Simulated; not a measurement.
The system is Mo wire along [100], 8 atoms a period.

The structure is that after relaxation.

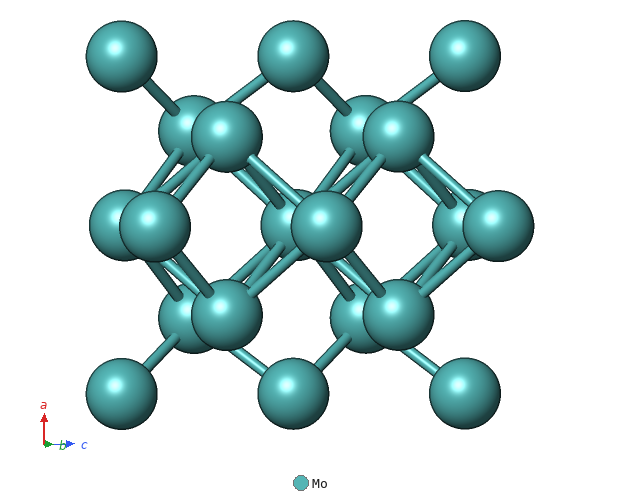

The structure (molybdenum teal). 1×1×2 cells are drawn. Some periodic images of atoms are drawn too.

The cell holds 8 atoms: 8 Mo. Its edges and angles: a = 13.120 Å, b = 11.540 Å, c = 3.002 Å, α = 90.0°, β = 90.0°, γ = 90.0°. Vacuum lies along a and b. The structure's axis is c.

```
Mo
1.0
    13.12000    0.00000    0.00000
     0.00000   11.54000    0.00000
     0.00000    0.00000    3.00224
Mo
8
Direct
  0.27867 0.41508 0.00000
  0.50000 0.44138 0.00000
  0.50000 0.69406 0.00000
  0.72133 0.41508 0.00000
  0.37749 0.30319 0.50000
  0.38305 0.57710 0.50000
  0.62251 0.30319 0.50000
  0.61695 0.57710 0.50000
```

Computed with an electronic-structure code: DFT PBE, plane waves, PAW; relaxation at a fixed period. Run with stretch 0.97, cutoff 420 eV, 1×1×20 k-mesh, smearing width 0.05 eV, PAW set soft 2. Values taken over the cell's volume include its vacuum.

Q: What does the calculation give for the electronic bands?

An even count of 112 valence electrons could fill 56 bands, but bands overlap in energy here, so the system is a metal. Of the bands kept, 5 cross the Fermi level on this path.

The electronic bands at the labelled points (eV, zero at the Fermi level):

| point | band 53 | band 54 | band 55 | band 56 | band 57 | band 58 | band 59 | band 60 |
| --- | --- | --- | --- | --- | --- | --- | --- | --- |
| Γ | -0.88 | -0.51 | -0.29 | -0.24 | -0.14 | -0.02 | 0.03 | 0.18 |
| Z | -0.47 | 0.20 | 0.20 | 0.44 | 0.55 | 0.68 | 0.88 | 1.05 |

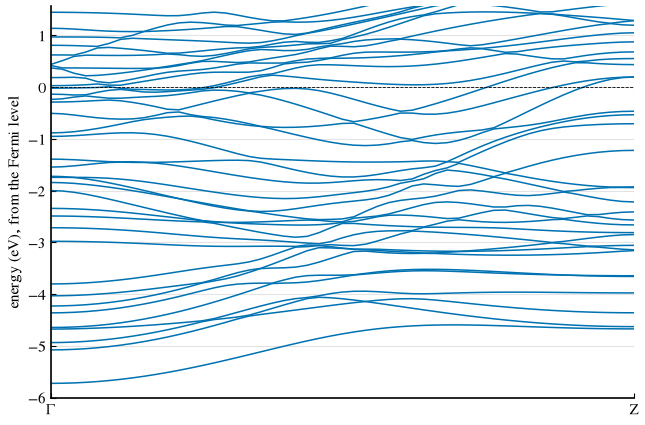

Electronic bands along the path.

The run (relaxation of atoms and bands, PBE, Mo, 8 atoms, k-mesh 1×1×20, cutoff 420 eV) took 86 s on 4 threads of Arm Neoverse V1, shared host.

[Logs are printed without paths, hosts, clocks, repeated set-up lines and the standing remarks that a program may print on its own settings, such as how far it seeks lower states.]

[Hosts, paths, dates, database ids (printed as entryN), source tags and the programs' standing remarks are cut or masked in the printed files.]
